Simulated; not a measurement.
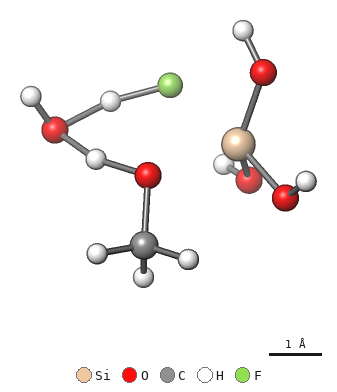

CH$_{9}$FO$_{5}$Si, before the constrained relaxation. A ball-and-stick model, seen at a tilt.

The reaction that was planned forms Si1–F8, H7–O10, O2–H9 and breaks Si1–O2, H7–F8, H9–O10 (atoms numbered from 1 in input order).

Theory: RKS PBE0-D4/def2-SVP.

The input:
```yaml
crystal:
  periodic: [false, false, false]
  atoms:
    - {symbol: Si, position_ang: [0.687200, 0.879300, 0.628400]}
    - {symbol: O, position_ang: [0.016800, -0.895200, -0.186000]}
    - {symbol: C, position_ang: [0.708800, -1.343200, -1.321200]}
    - {symbol: O, position_ang: [2.247700, 0.585300, 0.259100]}
    - {symbol: O, position_ang: [0.485300, 2.108600, -0.392400]}
    - {symbol: O, position_ang: [0.748900, 0.750400, 2.241100]}
    - {symbol: H, position_ang: [-2.052100, 0.374900, 0.275500]}
    - {symbol: F, position_ang: [-1.289700, 1.041800, 0.925000]}
    - {symbol: H, position_ang: [-1.230300, -0.850900, -0.449100]}
    - {symbol: O, position_ang: [-2.475500, -0.572400, -0.457300]}
    - {symbol: H, position_ang: [1.773400, -1.382800, -1.100300]}
    - {symbol: H, position_ang: [0.346700, -2.342300, -1.571500]}
    - {symbol: H, position_ang: [0.554900, -0.671700, -2.168700]}
    - {symbol: H, position_ang: [2.788000, 0.180700, 0.932300]}
    - {symbol: H, position_ang: [-0.382700, 2.488700, -0.516600]}
    - {symbol: H, position_ang: [-0.049100, 0.846000, 2.755000]}
    - {symbol: H, position_ang: [-2.878300, -1.197100, 0.146800]}
basis:
  gaussian: {orbitals: def2-SVP}
hamiltonian: {xc: pbe0, dispersion: d4}
relax: {f_tol: 0.08, max_steps: 120, escape_saddle: false, constraints: [{distance: [0, 7]}, {distance: [6, 9]}, {distance: [1, 8]}, {distance: [0, 1]}, {distance: [6, 7]}, {distance: [8, 9]}]}
```

Question: What does the optimiser find from here?

Answer: The optimiser took 7 steps. The atom that moves furthest after the best rigid fit is H13 (0.26 Å). Largest moves by element: H 0.26 Å, O 0.16 Å, C 0.07 Å, F 0.03 Å, Si 0.03 Å. Among the contacts that change: Si1–O6 1.619 → 1.653 Å, Si1–O5 1.611 → 1.642 Å, Si1–O4 1.630 → 1.657 Å, C3–H11 1.088 → 1.098 Å. Bond angles that change, for instance: Si1–O5–H15 120.0° → 112.1°, Si1–O6–H16 119.8° → 113.1°, Si1–O4–H14 117.3° → 111.6°. The run took about 20 s of wall time on a shared GPU.

Final geometry:

```xyz
17

Si    0.7031    0.8868    0.6016
O    -0.0130   -0.8156   -0.3206
C     0.7318   -1.3730   -1.3802
O     2.2797    0.5060    0.2634
O     0.5204    2.2195   -0.3401
O     0.7475    0.7853    2.2505
H    -2.0525    0.3631    0.3265
F    -1.2704    1.0664    0.9108
H    -1.2763   -0.8481   -0.4921
O    -2.5180   -0.5686   -0.4008
H     1.8036   -1.2785   -1.1638
H     0.4722   -2.4395   -1.4842
H     0.5259   -0.8634   -2.3382
H     2.7245    0.1270    1.0274
H    -0.3855    2.5432   -0.3377
H    -0.1148    0.9065    2.6600
H    -2.8782   -1.2169    0.2174
```

After the run, drawn alike:

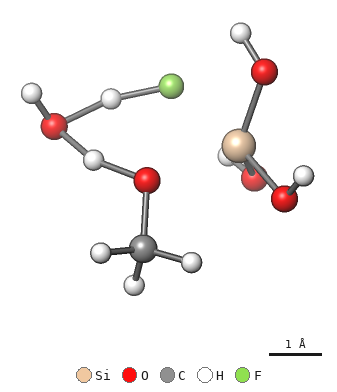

Hardware: one NVIDIA H100 GPU, with 2 threads (processor not recorded). The GPU was shared, and the program was a development build.
